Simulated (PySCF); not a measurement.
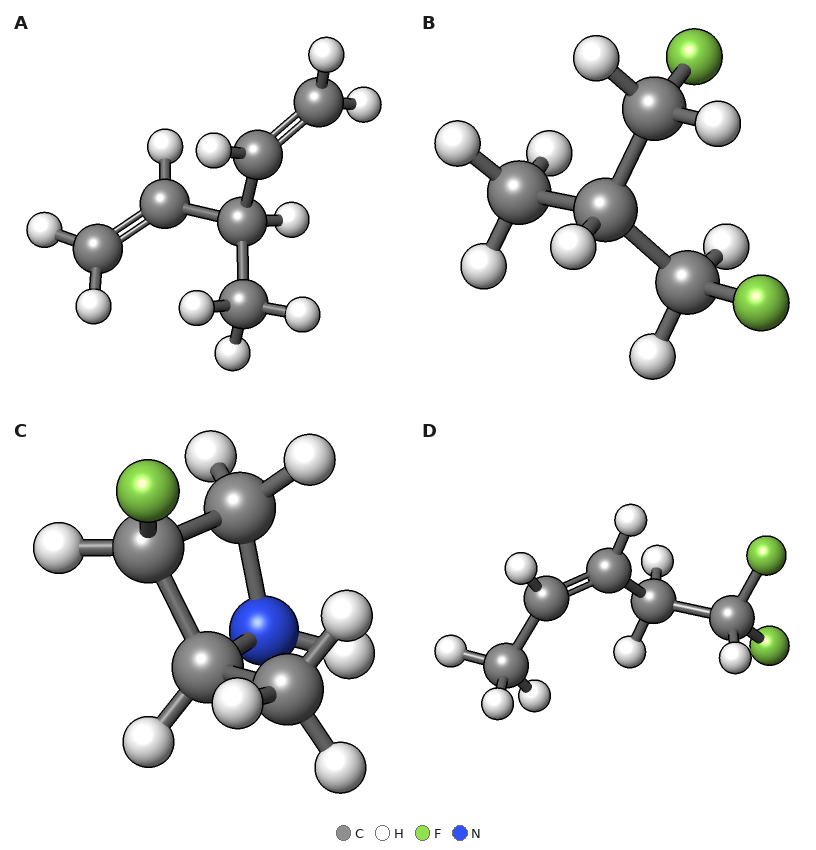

Figure made from data computed with PySCF.

**Which panel belongs to which SMILES?**
(1) C/C=C\CC(F)F
(2) C[C@@H]1NC[C@@H]1F
(3) C=CC(C)C=C
(4) CC(CF)CF

A is (3), B is (4), C is (2), D is (1).

Run times: 4 timed runs behind this (inputs of 14 to 16 atoms) took 21 to 52 s of wall time each, on one thread (processor not recorded).
